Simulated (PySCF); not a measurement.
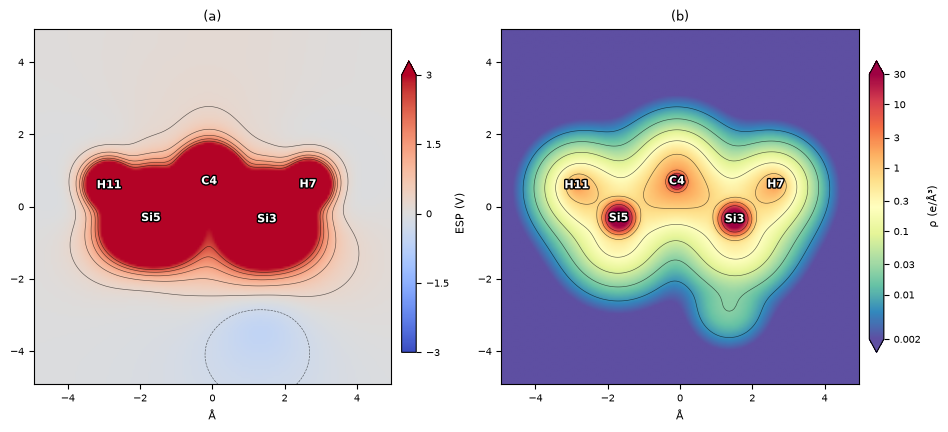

Figure. CH8BFSi2. (a) molecular electrostatic potential; (b) total electron density on the plane of atoms C4, Si5 and H11.

Geometry: GFN2-xTB.

Level of theory: PBE0/def2-SVPD, SCF density, gas phase (PySCF).

Input

```
{"job": {"kind": "uv", "xc": "PBE0", "basis": "def2-SVPD", "nstates": 8, "ntriplets": 3}, "charge": 0, "multiplicity": 1}
F     -2.104657     2.007773     0.522334
B     -1.960566     0.699497     0.572862
Si    -1.060421    -0.254379    -0.900374
C      0.602747    -0.958023    -0.266159
Si     1.773557     0.326485     0.496011
H     -2.392886     0.215518     1.559479
H     -1.834030    -1.397684    -1.428513
H     -0.754814     0.572898    -2.081169
H      1.105945    -1.469021    -1.085926
H      0.390398    -1.723405     0.481362
H      2.988444    -0.328109     0.991547
H      2.144215     1.329451    -0.503450
H      1.097680     0.979486     1.624267
```

Launched as:

```sh
OMP_NUM_THREADS=1 python probes_run.py task.json out
```

Read the bonding off the picture.

Answer.
- Atoms in the plane: Si, C and H.
- C–Si (1.90 Å): ρ is about 0.9 e/Å³ halfway.
- Si–H (1.48 Å): the density is about 0.76 e/Å³ at the midpoint.
- Outside the dense part of the molecule the potential is most negative (−0.6 V) near F1, which lies off the plane.

Cost: the TDDFT PBE0/def2-SVPD run behind this (13 atoms in its input) took 62 s (wall time) on one thread of Intel Xeon at 2.5 GHz, with a peak memory of 0.65 GiB. The host was shared with other jobs.
